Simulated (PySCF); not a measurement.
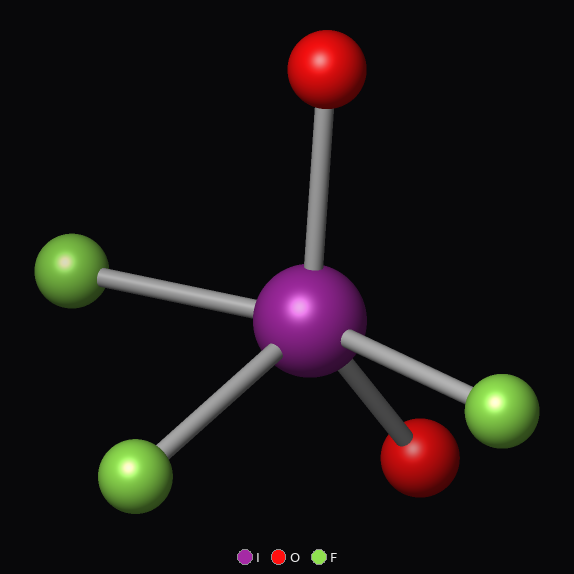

The computed structure is the end point of a PBE0/def2-SVP with core potentials optimisation. Level of theory: RKS-based PBE0, I def2-SVP with ECP28, O def2-SVP, F def2-SVP; scalar-relativistic core potentials; density fitting (PySCF 2.14.0).

Question: What is the dipole moment?

Answer: 0.08 D.

Question: Estimate the mean static polarisability.

Answer: 37.1 bohr³.

Question: What is the HOMO energy (Kohn–Sham orbital)?

Answer: −10.70 eV.

Question: Give the HOMO–LUMO gap at this level.

Answer: 5.37 eV.

Time and hardware: the PySCF run behind this (6 atoms in its input) needed 59 s of wall time on 2 threads of Intel Xeon 6975P-C (Granite Rapids). The host was shared, so the time is rough.
